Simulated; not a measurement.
# O on Pb(110): change of the work function

Wanted: Δφ(θ) for O/Pb(110), starting from the longbridge site.

Calculated with an electronic-structure code; plane-wave DFT, PBE, built-in PAW, in the first sound run; inputs show where later runs differ.

## 1. The starting structure

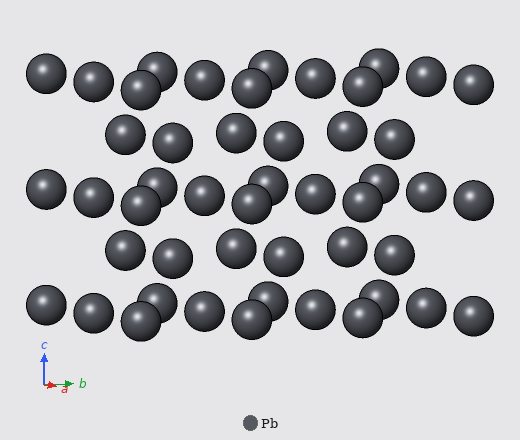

The starting structure, seen from the side, with the c axis up (lead dark grey). 2×3×1 cells are drawn. Some periodic images of atoms are drawn too.

The cell holds 5 atoms: 5 Pb. Its edges and angles: a = 4.950 Å, b = 3.500 Å, c = 25.000 Å, α = 90.0°, β = 90.0°, γ = 90.0°. Vacuum lies along c.

## 2. The clean slab

The bare slab comes first, as the zero from which every change is counted. The two lowest layers are held at bulk places and the upper ones relax. The dipole correction removes the false field that a one-sided slab makes across the periodic vacuum, so each face gets a flat vacuum level of its own.

Contents of input.yaml:

```yaml
crystal:
  lattice:
    - [4.95, 0.0, 0.0]
    - [0.0, 3.5001785669, 0.0]
    - [0.0, 0.0, 25.0003571337]
  atoms:
    - { symbol: Pb, position: [0.0, 0.0, 0.3599948573] }
    - { symbol: Pb, position: [0.5, 0.5, 0.4299974287] }
    - { symbol: Pb, position: [0.0, 0.0, 0.5] }
    - { symbol: Pb, position: [0.5, 0.5, 0.5700025713] }
    - { symbol: Pb, position: [0.0, 0.0, 0.6400051427] }
kpoints:
  mp_grid: { grid: [6, 9, 1] }
hamiltonian:
  xc: pbe
scf:
  occupations: { method: fermi_dirac, width: 0.1 }
  convergence: { dr2_threshold: 1.0e-08 }
efield:
  axis: 3
  dipole_correction: true
  ramp_position: 0.97
  ramp_width: 0.06
relax:
  f_tol: 0.02
  max_steps: 60
  constraints: [{ sites: [0, 1] }]
output:
  write_potential: true
  write_density: true
  volumetric_format: npy
```

Command:

```bash
$ dft run input.yaml --threads 4 --pin off --max-ram 12288MiB --backend cpu --events-out ev --progress --plain --runs-dir out
```

Numbers of over 12 decimals in the logs are rounded to 6 here.

The program printed:

```text
Engine: dft, aarch64-unknown-linux-gnu
Pseudopotentials: kind: paw
Pseudopotential: Pb, paw, valence charge 14, recommended cutoff 420 eV (normal), Pb.paw
Functional definition: PBE
  parameter kappa = 0.804
  parameter beta = 0.066725
  exchange = pbe_x(kappa = kappa, mu = beta*pi^2/3)
  correlation = pbe_c(beta = beta)
Crystal: 5 atoms, lattice volume = 433.153 Å³
Basis set: ecut = 420 eV, 8469 PW (Γ), exchange–correlation on 72×48×360 points (8 copies of the dense FFT grid, shifted against one another)
Bands: 42, of which v1, the nominal top of the filled ones, is band 35 counted from 1 (34 counted from 0)
Symmetry: 4 space group operations
k-points: 20 of 54
Non-local potential: Pb, projectors of the file, l = 0: 2, l = 1: 2, l = 2: 2, l = 3: 2
PAW form: soft (Blöchl's): semilocal exchange-correlation on the pseudo side does not see the compensation charge
PAW one-centre angular grid: Pb, 590 points (default); XC on 64 Gauss nodes
Initial density: superposition of atomic densities (neutral atoms: chi_scale 0, normalization atom), corrected by the library's trained network
Initial wavefunctions: pseudopotential atomic-orbital guess
Functional: x = pbe(κ = 0.804, μ = 0.219515), c = pbe(β = 0.066725)
SCF iter   1: F=—  HF=-59531.308527 eV  |F-HF|=—  |Δ(HF+E_count)|=         —  Δρ=9.04e-4  dr2=2.51e-2  ethr=1.77e-3  p=0.000 e·Å  D=8.96e-15 V/Å  ΔV_dip=-0.00 eV  dr2_dipole=5.36e-8  V_vac-E_F(+/−)=3.57/3.57 eV  ⟨swp⟩=8.7  Hψ=3744  notcnv=0
efield: sawtooth ramp at fractional position 0.9700 (set: `efield.ramp_position`, or a place that a band, a saddle search or an elastic batch's reference lends), width 0.0600; the density the first Hamiltonian is built on has a dipole p = 0.000 e·Å; the dipole correction subtracts the counter field D = 8.96e-15 V/Å, which shifts the + side's vacuum level by -0.00 eV against the − side's; the planar-averaged density in the ramp window peaks in size at 7.3e-6 e/Å³
preconditioner: auto → LDOS  [metal: Δε(μ)=0.038 eV  Ē_g=15.531 eV  σ=0.100 eV  W_gap=0.09  n_scr=56 (ndim 8)  ℏωp=14.9 eV  f_vac=0.580  D(μ)=3.91/eV (n_scr^D=12)  β→1.0]
SCF iter   2: F=—  HF=-59531.309536 eV  |F-HF|=—  |Δ(HF+E_count)|=   1.01e-3  Δρ=3.46e-4  dr2=5.80e-4  ethr=3.58e-5  p=-0.000 e·Å  D=-2.64e-6 V/Å  ΔV_dip=0.00 eV  dr2_dipole=4.47e-8  V_vac-E_F(+/−)=3.64/3.64 eV  ⟨swp⟩=3.3  Hψ=1795  notcnv=0  defer=1
SCF iter   3: F=—  HF=-59531.309758 eV  |F-HF|=—  |Δ(HF+E_count)|=   2.22e-4  Δρ=2.55e-4  dr2=4.81e-4  ethr=8.28e-7  p=-0.000 e·Å  D=-9.42e-7 V/Å  ΔV_dip=0.00 eV  dr2_dipole=8.87e-10  V_vac-E_F(+/−)=3.66/3.66 eV  ⟨swp⟩=2.2  Hψ=1591  notcnv=0  defer=1
SCF iter   4: F=—  HF=-59531.309639 eV  |F-HF|=—  |Δ(HF+E_count)|=   1.19e-4  Δρ=4.75e-5  dr2=1.80e-5  ethr=6.87e-7  p=-0.000 e·Å  D=-5.70e-7 V/Å  ΔV_dip=0.00 eV  dr2_dipole=1.05e-9  V_vac-E_F(+/−)=3.67/3.67 eV  ⟨swp⟩=2.0  Hψ=1535  notcnv=0  defer=1
SCF iter   5: F=—  HF=-59531.309632 eV  |F-HF|=—  |Δ(HF+E_count)|=   6.63e-6  Δρ=1.89e-5  dr2=2.06e-6  ethr=2.58e-8  p=0.000 e·Å  D=2.22e-7 V/Å  ΔV_dip=-0.00 eV  dr2_dipole=5.69e-13  V_vac-E_F(+/−)=3.67/3.67 eV  ⟨swp⟩=2.0  Hψ=1539  notcnv=0  defer=1
SCF iter   6: F=—  HF=-59531.309660 eV  |F-HF|=—  |Δ(HF+E_count)|=   2.79e-5  Δρ=4.54e-6  dr2=2.53e-7  ethr=2.95e-9  p=0.000 e·Å  D=1.64e-7 V/Å  ΔV_dip=-0.00 eV  dr2_dipole=3.57e-12  V_vac-E_F(+/−)=3.67/3.67 eV  ⟨swp⟩=2.0  Hψ=1545  notcnv=0  defer=1
SCF iter   7: F=—  HF=-59531.309660 eV  |F-HF|=—  |Δ(HF+E_count)|=   1.06e-7  Δρ=1.02e-6  dr2=1.09e-8  ethr=3.62e-10  p=0.000 e·Å  D=4.84e-8 V/Å  ΔV_dip=-0.00 eV  dr2_dipole=1.59e-13  V_vac-E_F(+/−)=3.67/3.67 eV  ⟨swp⟩=2.9  Hψ=1638  notcnv=0  defer=1
SCF iter   8: F=-59531.309660 eV  HF=-59531.309660 eV  |F-HF|=4.37e-11  |Δ(HF+E_count)|=   1.26e-8  Δρ=2.81e-7  dr2=5.90e-10  ethr=1.43e-11  p=0.000 e·Å  D=8.51e-9 V/Å  ΔV_dip=-0.00 eV  dr2_dipole=3.32e-15  V_vac-E_F(+/−)=3.67/3.67 eV  ⟨swp⟩=9.2  Hψ=5533  notcnv=0
SCF 1 converged in 8 iterations: F = -59531.309660 eV  dr2 = 5.90e-10
  greatest PAW one-centre occupation: 0.979 electrons in one spin orbital (limit 2), on the Pb atom at site 4 (counted from 0), in its partial waves of l = 2
relax step   1: F+E_penalty+E_count = -59531.30966026 eV  Δ(F+E_penalty+E_count) = +0.000e0 eV  max|allowed force component| = 3.240e-1 eV/Å  Δτ_max = 0.0000 Å  (8 SCF iters, accepted)
Initial density: handed on by an earlier stage of this run
Initial wavefunctions: those handed on with the density
iter 1 solved again at ethr=1.41e-5 eV; its pass at ethr=3.10e-3 eV (dr2=9.86e-3 eV) is discarded
SCF iter   1: F=—  HF=-59531.335035 eV  |F-HF|=—  |Δ(HF+E_count)|=         —  Δρ=5.66e-4  dr2=1.09e-2  ethr=1.41e-5  p=0.000 e·Å  D=8.07e-8 V/Å  ΔV_dip=-0.00 eV  dr2_dipole=3.39e-3  V_vac-E_F(+/−)=3.68/3.68 eV  ⟨swp⟩=2.0  Hψ=2994  notcnv=0  defer=2
efield: sawtooth ramp at fractional position 0.9700 (set: `efield.ramp_position`, or a place that a band, a saddle search or an elastic batch's reference lends), width 0.0600; the density the first Hamiltonian is built on has a dipole p = 0.000 e·Å; the dipole correction subtracts the counter field D = 8.07e-8 V/Å, which shifts the + side's vacuum level by -0.00 eV against the − side's; the planar-averaged density in the ramp window peaks in size at 4.5e-7 e/Å³
preconditioner: auto → LDOS  [metal: Δε(μ)=0.011 eV  Ē_g=15.551 eV  σ=0.100 eV  W_gap=0.03  n_scr=56 (ndim 8)  ℏωp=14.9 eV  f_vac=0.581  D(μ)=3.94/eV (n_scr^D=12)  β→1.0]
SCF iter   2: F=—  HF=-59531.334228 eV  |F-HF|=—  |Δ(HF+E_count)|=   8.07e-4  Δρ=1.55e-4  dr2=8.50e-4  ethr=1.41e-5  p=-0.002 e·Å  D=-8.05e-4 V/Å  ΔV_dip=0.02 eV  dr2_dipole=2.88e-4  V_vac-E_F(+/−)=3.69/3.67 eV  ⟨swp⟩=1.5  Hψ=848  notcnv=0  defer=2
SCF iter   3: F=—  HF=-59531.334272 eV  |F-HF|=—  |Δ(HF+E_count)|=   4.33e-5  Δρ=1.08e-4  dr2=7.84e-5  ethr=1.21e-6  p=-0.002 e·Å  D=-8.61e-4 V/Å  ΔV_dip=0.02 eV  dr2_dipole=7.25e-6  V_vac-E_F(+/−)=3.69/3.67 eV  ⟨swp⟩=3.0  Hψ=1617  notcnv=0  defer=2
SCF iter   4: F=—  HF=-59531.334250 eV  |F-HF|=—  |Δ(HF+E_count)|=   2.20e-5  Δρ=2.41e-5  dr2=8.84e-6  ethr=1.12e-7  p=-0.002 e·Å  D=-8.13e-4 V/Å  ΔV_dip=0.02 eV  dr2_dipole=1.20e-6  V_vac-E_F(+/−)=3.69/3.67 eV  ⟨swp⟩=2.0  Hψ=1539  notcnv=0  defer=2
SCF iter   5: F=—  HF=-59531.334281 eV  |F-HF|=—  |Δ(HF+E_count)|=   3.18e-5  Δρ=5.79e-6  dr2=4.61e-7  ethr=1.26e-8  p=-0.002 e·Å  D=-7.61e-4 V/Å  ΔV_dip=0.02 eV  dr2_dipole=3.38e-9  V_vac-E_F(+/−)=3.69/3.67 eV  ⟨swp⟩=2.9  Hψ=1583  notcnv=0  defer=2
SCF iter   6: F=—  HF=-59531.334281 eV  |F-HF|=—  |Δ(HF+E_count)|=   7.40e-8  Δρ=2.87e-6  dr2=6.06e-8  ethr=6.59e-10  p=-0.002 e·Å  D=-7.18e-4 V/Å  ΔV_dip=0.02 eV  dr2_dipole=4.79e-9  V_vac-E_F(+/−)=3.69/3.67 eV  ⟨swp⟩=2.8  Hψ=1572  notcnv=0  defer=2
SCF iter   7: F=-59531.334281 eV  HF=-59531.334281 eV  |F-HF|=3.74e-9  |Δ(HF+E_count)|=   2.82e-9  Δρ=5.51e-7  dr2=2.33e-9  ethr=1.43e-11  p=-0.002 e·Å  D=-7.02e-4 V/Å  ΔV_dip=0.02 eV  dr2_dipole=3.54e-10  V_vac-E_F(+/−)=3.69/3.67 eV  ⟨swp⟩=9.9  Hψ=6214  notcnv=0
SCF 2 converged in 7 iterations: F = -59531.334281 eV  dr2 = 2.33e-9
  greatest PAW one-centre occupation: 0.979 electrons in one spin orbital (limit 2), on the Pb atom at site 0 (counted from 0), in its partial waves of l = 2
relax step   2: F+E_penalty+E_count = -59531.33428150 eV  Δ(F+E_penalty+E_count) = -2.462e-2 eV  max|allowed force component| = 9.831e-2 eV/Å  Δτ_max = 0.1002 Å  (7 SCF iters, accepted)
SCF iter   1: F=—  HF=-59531.337286 eV  |F-HF|=—  |Δ(HF+E_count)|=         —  Δρ=2.97e-4  dr2=9.08e-4  ethr=3.44e-5  p=-0.002 e·Å  D=-7.02e-4 V/Å  ΔV_dip=0.02 eV  dr2_dipole=2.04e-4  V_vac-E_F(+/−)=3.69/3.68 eV  ⟨swp⟩=3.8  Hψ=2238  notcnv=0  defer=3
efield: sawtooth ramp at fractional position 0.9700 (set: `efield.ramp_position`, or a place that a band, a saddle search or an elastic batch's reference lends), width 0.0600; the density the first Hamiltonian is built on has a dipole p = -0.002 e·Å; the dipole correction subtracts the counter field D = -7.02e-4 V/Å, which shifts the + side's vacuum level by +0.02 eV against the − side's; the planar-averaged density in the ramp window peaks in size at 5.2e-7 e/Å³
preconditioner: auto → LDOS  [metal: Δε(μ)=0.014 eV  Ē_g=15.566 eV  σ=0.100 eV  W_gap=0.03  n_scr=56 (ndim 8)  ℏωp=14.9 eV  f_vac=0.582  D(μ)=3.95/eV (n_scr^D=12)  β→1.0]
SCF iter   2: F=—  HF=-59531.337177 eV  |F-HF|=—  |Δ(HF+E_count)|=   1.09e-4  Δρ=8.02e-5  dr2=5.76e-5  ethr=1.30e-6  p=-0.003 e·Å  D=-1.13e-3 V/Å  ΔV_dip=0.03 eV  dr2_dipole=3.45e-6  V_vac-E_F(+/−)=3.70/3.67 eV  ⟨swp⟩=2.0  Hψ=1201  notcnv=0  defer=3
SCF iter   3: F=—  HF=-59531.337190 eV  |F-HF|=—  |Δ(HF+E_count)|=   1.26e-5  Δρ=4.85e-5  dr2=1.71e-5  ethr=8.23e-8  p=-0.003 e·Å  D=-1.15e-3 V/Å  ΔV_dip=0.03 eV  dr2_dipole=2.49e-7  V_vac-E_F(+/−)=3.70/3.67 eV  ⟨swp⟩=2.0  Hψ=1555  notcnv=0  defer=3
SCF iter   4: F=—  HF=-59531.337192 eV  |F-HF|=—  |Δ(HF+E_count)|=   2.30e-6  Δρ=1.69e-5  dr2=1.97e-6  ethr=2.44e-8  p=-0.003 e·Å  D=-1.13e-3 V/Å  ΔV_dip=0.03 eV  dr2_dipole=6.23e-9  V_vac-E_F(+/−)=3.70/3.67 eV  ⟨swp⟩=2.0  Hψ=1550  notcnv=0  defer=3
SCF iter   5: F=—  HF=-59531.337224 eV  |F-HF|=—  |Δ(HF+E_count)|=   3.16e-5  Δρ=3.86e-6  dr2=1.31e-7  ethr=2.81e-9  p=-0.003 e·Å  D=-1.11e-3 V/Å  ΔV_dip=0.03 eV  dr2_dipole=2.23e-8  V_vac-E_F(+/−)=3.70/3.67 eV  ⟨swp⟩=2.0  Hψ=1498  notcnv=0  defer=3
SCF iter   6: F=—  HF=-59531.337224 eV  |F-HF|=—  |Δ(HF+E_count)|=   3.14e-8  Δρ=1.68e-6  dr2=2.43e-8  ethr=1.87e-10  p=-0.003 e·Å  D=-1.09e-3 V/Å  ΔV_dip=0.03 eV  dr2_dipole=2.19e-10  V_vac-E_F(+/−)=3.70/3.67 eV  ⟨swp⟩=2.0  Hψ=1549  notcnv=0  defer=3
SCF iter   7: F=-59531.337224 eV  HF=-59531.337224 eV  |F-HF|=1.80e-9  |Δ(HF+E_count)|=   5.62e-9  Δρ=3.54e-7  dr2=1.12e-9  ethr=1.43e-11  p=-0.003 e·Å  D=-1.09e-3 V/Å  ΔV_dip=0.03 eV  dr2_dipole=1.92e-10  V_vac-E_F(+/−)=3.70/3.67 eV  ⟨swp⟩=9.5  Hψ=5708  notcnv=0
SCF 3 converged in 7 iterations: F = -59531.337224 eV  dr2 = 1.12e-9
relax step   3: F+E_penalty+E_count = -59531.33722378 eV  Δ(F+E_penalty+E_count) = -2.942e-3 eV  max|allowed force component| = 1.296e-2 eV/Å  Δτ_max = 0.0374 Å  (7 SCF iters, accepted)
NSCF: frozen V_eff on 20 k-points
the band table was solved once a step of the walk had ended and its energy, with any forces and stress, was formed, with the checks that follow a solve (4236 applications of the Hamiltonian). They found nothing against the state; the energy, forces and stress were not computed again (output.eigenvalues in the input reference)
WARN: The output density's exchange-correlation potential varies sharply where the density is thin. Do not read a vacuum level from v_tot or v_xc, or from such a field of the output density. On a cell that repeats whose density bears no net charge and no dipole along the vacuum's axis use v_es (v_loc + v_h of the components); under efield.dipole_correction with no amplitude use v_es + v_field, which holds any externa [...]
SCF converged after 7 iterations
Free energy (F): -59531.337224 eV
Harris-Foulkes:  -59531.337224 eV  (|F-HF|=1.80e-9)
Internal energy: -59531.217608 eV  (E = F + TS)
E sigma→0 (E₀):  -59531.277416 eV
Entropy (-TS):   -0.119615 eV (-23.923 meV/atom)
Fermi energy:    1.449110 eV
Dipole field:    D = -0.001073 V/Å  (p = -0.002570 e·Å, saw-weighted, corrected)
Work function:   Φ+ = 3.6981 eV   Φ− = 3.6713 eV
Levels:          The Fermi level and band energies are counted from a zero that moves with the ramp; work functions are not
--- Per-component energies (eV) ---
  E_band       = -846.001258
  E_kinetic    = 1441.341269
  E_local      = -50659.056200  (includes V_loc(G=0)·N_el)
  E_nonlocal   = 1747.590114
  E_hartree    = 24478.520930
  E_xc         = -1101.375292
  E_vxc        = -658.990617  (∫ρ·V_xc dr)
  E_paw        = -52027.904077  (= ΣΔE_a)
  E_vpaw       = -1673.925556  (= ΣTr[D̂ρ^β])
  E_aug_tail   = 0.000243  (compensation charges beyond the density's cutoff)
  E_efield     = 0.000001  (sawtooth field / dipole correction)
  E_vefield    = 0.001088  (∫n·V_field dr)
  E_ewald      = 16589.665404
  E_smearing   = -0.119615  (= −TS)
  E_closure    = 0.000000  (closes the sum)
  Σ components = -59531.337224   (vs F -59531.337224, Δ=0.00e0)
--- Forces (eV/Å), atoms counted from 1 ---
  atom   1  Pb     0.00000000     0.00000000     0.22668086
  atom   2  Pb     0.00000000     0.00000000    -0.22507630
  atom   3  Pb     0.00000000     0.00000000    -0.01295983
  atom   4  Pb     0.00000000     0.00000000     0.00259873
  atom   5  Pb     0.00000000     0.00000000     0.00875680
  max |Σ_I F_I| component: 2.61e-7 eV/Å
--- Band table (eV; the first three rows and the last of 20) ---
  k-point 0: bands = [... 31 lower, -0.0954, 0.0669, 0.5492, 1.9367, 2.0225, 2.2347, 3.9987, 4.3182, ... 3 higher]
  k-point 1: bands = [... 31 lower, 0.0817, 0.1172, 0.6413, 1.9788, 2.1630, 2.3799, 2.7503, 3.7768, ... 3 higher]
  k-point 2: bands = [... 31 lower, 0.0167, 0.5267, 0.6002, 1.1348, 2.0372, 2.1432, 2.5579, 2.8464, ... 3 higher]
  k-point 19: bands = [... 31 lower, -2.0262, -1.0827, -0.9651, 0.2260, 0.8160, 0.8752, 2.4011, 2.8905, ... 3 higher]
--- Relaxed structure (3 steps of the walk, 3 accepted, 0 SCFs on fresh bases) ---
  F+E_penalty+E_count = -59531.33722378 eV   max|allowed force component| = 1.296e-2 eV/Å
  atoms:
    - { symbol: Pb, position: [0.0, 0.0, 0.359995] }
    - { symbol: Pb, position: [0.5, 0.5, 0.429997] }
    - { symbol: Pb, position: [0.0, 0.0, 0.500185] }
    - { symbol: Pb, position: [0.5, 0.5, 0.575207] }
    - { symbol: Pb, position: [0.0, 0.0, 0.637503] }
```

Elapsed: 31 s, on 4 threads of Arm Neoverse V1, shared host; peak memory 0.83 GiB; 1.9 min of CPU time.

The steps of the relaxation:

| step | energy less that of the first step (eV) | largest force component (eV/Å) |
| --- | --- | --- |
| 1 | 0.0000 | 0.3240 |
| 2 | -0.0246 | 0.0983 |
| 3 | -0.0276 | 0.0130 |

Forces are held to the 4 operations that the run works with; a distortion that breaks them can't arise in this run.

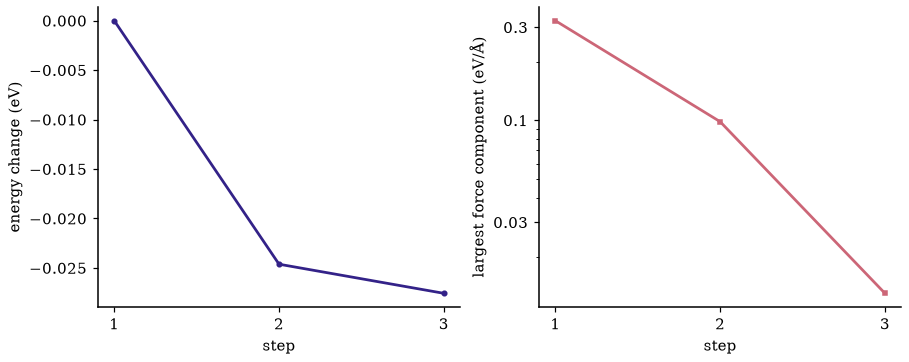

Energy and largest force along the relaxation.

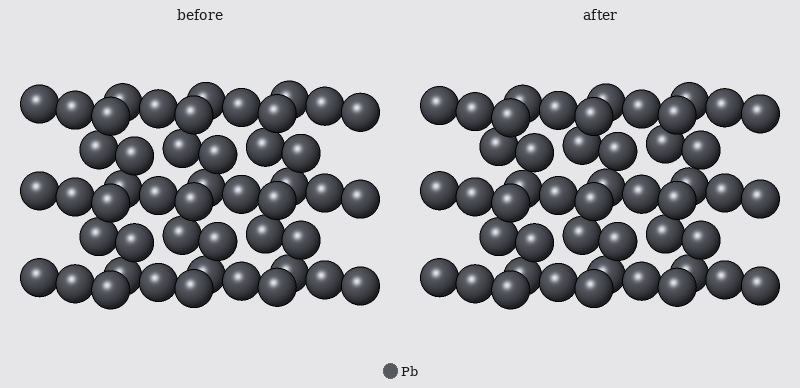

The structure before and after the relaxation, drawn at the same scale.

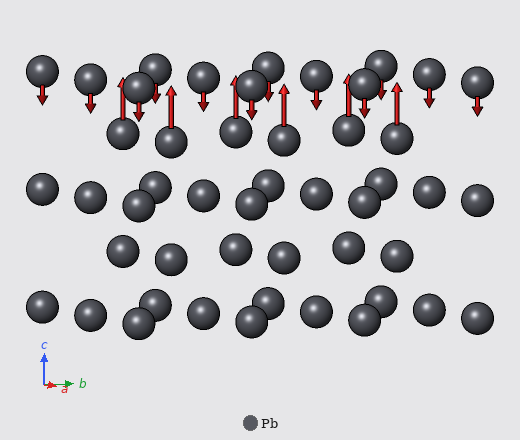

Displacements in the relaxation, exaggerated; the longest in the cell stands for 0.13 Å. 2×3×1 cells are drawn. Some periodic images of atoms are drawn too.

The atoms that moved most (Å):

| atom | dx | dy | dz | length |
| --- | --- | --- | --- | --- |
| Pb4 | 0.000 | 0.000 | 0.130 | 0.130 |
| Pb5 | 0.000 | 0.000 | -0.063 | 0.063 |

The relaxed structure:

```xyz
5
Lattice="4.9500 0.0000 0.0000 0.0000 3.5002 0.0000 0.0000 0.0000 25.0004" Properties=species:S:1:pos:R:3
Pb    0.0000    0.0000    9.0000
Pb    2.4750    1.7501   10.7501
Pb    0.0000    0.0000   12.5048
Pb    2.4750    1.7501   14.3804
Pb    0.0000    0.0000   15.9378
```

This step gave:

| Item | Value |
| --- | --- |
| energy at zero smearing | -59531.2774 eV |
| work function, upper face | 3.698 eV |
| work function, lower face | 3.671 eV |
| dipole along the normal | -0.002570 e·Å |
| step between the vacuum levels | 0.02684 eV |

Running mean over 1.75 Å of the planar mean; the ramp of the sawtooth is left out. Table of electron's electrostatic potential energy less the Fermi level by z:

| z (Å) | electron's electrostatic potential energy less the Fermi level (eV) |
| --- | --- |
| 4 | 3.67 |
| 5 | 3.67 |
| 6 | 3.63 |
| 7 | 3.22 |
| 8 | -0.316 |
| 9 | -4.77 |
| 10 | -5.44 |
| 11 | -5.45 |
| 12 | -5.47 |
| 13 | -4.96 |
| 14 | -5.13 |
| 15 | -6.43 |
| 16 | -5.09 |
| 17 | 0.0124 |
| 18 | 3.31 |
| 19 | 3.66 |
| 20 | 3.69 |
| 21 | 3.70 |

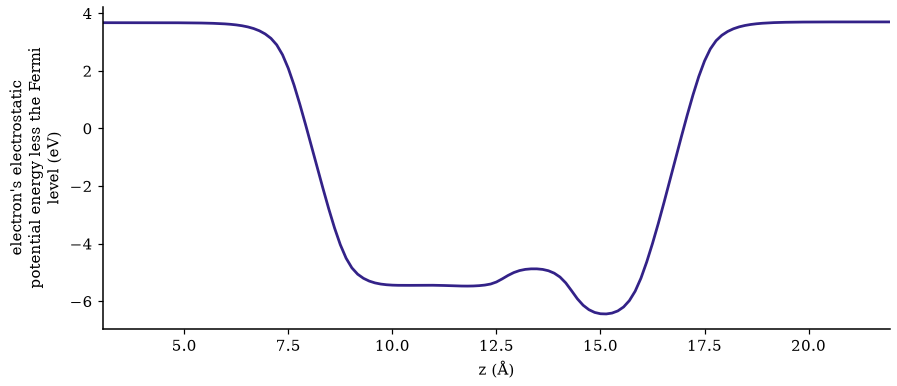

Electron's electrostatic potential energy less the Fermi level against z.

The relaxation took 3 steps and lowered the energy by 0.028 eV; the largest force on the free atoms ends at 0.013 eV/Å.

The work function of the upper face is 3.70 eV.

(Continued in part 2 of 6.)

[Logs are printed without paths, hosts, clocks, repeated set-up lines and the standing remarks that a program may print on its own settings, such as how far it seeks lower states.]

[Hosts, paths, dates, database ids (printed as entryN), source tags and the programs' standing remarks are cut or masked in the printed files.]

[Maps of the electrostatic potential energy from the program leave out the sawtooth potential of an applied field or a dipole correction, so their vacuum need not be flat; planar profiles and work functions include it.]
